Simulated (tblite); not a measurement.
Run report: C$_{6}$H$_{12}$B$_{2}$O$_{2}$, frequency calculation

- system: C$_{6}$H$_{12}$B$_{2}$O$_{2}$, SMILES CB(C)CC#CCB(O)O
- method: GFN2-xTB harmonic vibrations, gas phase (tblite 0.8.0)

It belongs to a series of runs on one base structure; here: H on C replaced by BMe2.

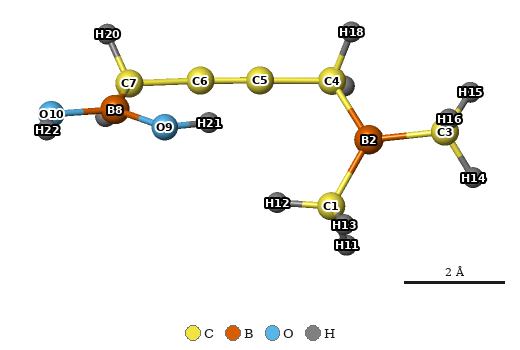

The structure (ball-and-stick view, seen at a tilt; atoms are numbered from 1 in the order of the input). Bond lengths as drawn: B–C 1.58 to 1.61 Å, B–O 1.35 to 1.36 Å, C–C 1.20 to 1.45 Å, C–H 1.09 to 1.10 Å and H–O 0.96 Å.

Input
```
{"job": {"kind": "ir", "xc": "GFN2-xTB", "basis": "xTB"}, "charge": 0, "multiplicity": 1}
C     -1.689958    -1.018622    -0.627050
B     -2.007721     0.404080    -0.029537
C     -3.287582     1.188796    -0.512626
C     -1.076682     1.056316     1.079441
C      0.283654     0.551699     1.113204
C      1.404916     0.125103     1.141995
C      2.750000    -0.406866     1.029651
B      3.128203    -0.702117    -0.507656
O      2.252480    -0.489543    -1.524583
O      4.356189    -1.180727    -0.795536
H     -2.370548    -1.748127    -0.186170
H     -0.679625    -1.367102    -0.424196
H     -1.861178    -1.067682    -1.700862
H     -4.143399     0.537791    -0.680661
H     -3.597859     1.989950     0.154924
H     -3.070536     1.651031    -1.476838
H     -1.544421     0.849881     2.050754
H     -1.044923     2.147344     0.993536
H      2.824126    -1.325878     1.616973
H      3.460927     0.299403     1.465745
H      1.398458    -0.146300    -1.252709
H      4.505068    -1.329044    -1.730218
```

The first line tells a small driver script what to run in tblite; the rest is the geometry in Å.

Launch command:
```bash
OMP_NUM_THREADS=1 python <driver script> task.json out
```

Log
```
mode    cm-1     km/mol
  1     -28.9      0.67
  2      26.3      0.23
  3      36.1      0.20
  4      50.7      0.97
  5      63.0      1.55
  6      87.0      0.71
  7     104.5      0.90
  8     214.4      7.25
  9     243.8      4.18
 10     268.5      0.51
 11     289.3      3.04
 12     296.8      0.22
 13     306.8      2.09
 14     358.3      9.64
 15     405.1      0.07
 16     431.1      8.41
 17     486.5      6.21
 18     603.2      0.97
 19     630.0    258.01
 20     633.1     45.17
 21     691.3      1.15
 22     737.2      3.05
 23     743.4      8.95
 24     816.3     68.78
 25     824.3     20.38
 26     849.3     23.97
 27     886.8    105.59
 28     893.0     65.56
 29     958.2    141.22
 30     978.9    123.73
 31    1089.8      7.34
 32    1112.6      9.59
 33    1129.1    134.44
 34    1156.9    139.22
 35    1178.8     57.94
 36    1227.5     10.47
 37    1234.2    420.82
 38    1273.3     79.24
 39    1309.2    489.17
 40    1385.4     40.20
 41    1392.4     24.44
 42    1422.9      9.39
 43    1438.5      7.22
 44    1484.4      0.19
 45    1485.1      0.90
 46    1491.6      1.51
 47    1497.8      1.48
 48    2407.6      0.82
 49    2902.9     31.29
 50    2942.3     47.06
 51    2949.4     32.72
 52    2969.6     44.65
 53    2992.0      7.53
 54    2995.8     41.27
 55    3022.4     13.46
 56    3026.7     64.96
 57    3030.7     27.96
 58    3033.9     26.03
 59    3567.4     52.62
 60    3611.8     13.73
```

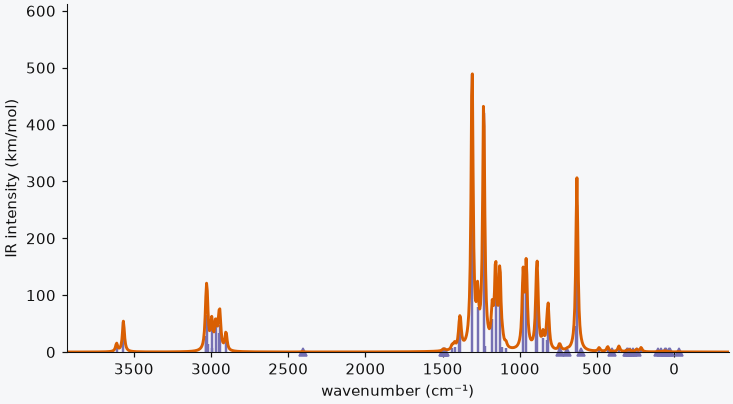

Harmonic infrared spectrum, unscaled: sticks (degenerate modes added up, dark ones marked on the axis) with a Lorentzian envelope of 16 cm⁻¹ full width, scaled to the tallest stick; imaginary modes are drawn at negative wavenumbers. 60 modes from 29i to 3612 cm⁻¹, 1 imaginary beyond 8i (29i cm⁻¹): not a clean minimum; so soft a mode can be a shallow saddle, an incomplete relaxation or noise of the force constants. The strongest line is at 1309 cm⁻¹ (489 km/mol).

Key numbers

```tsv
quantity	value
outcome	converged
total energy	−804.8568 eV
zero-point energy	108.1830 kcal/mol
hardware	1 CPU thread, shared host
wall time	1.6 s
peak memory	0.18 GiB
```

Hardware: one thread of Arm Neoverse N1. The machine was shared with other jobs.
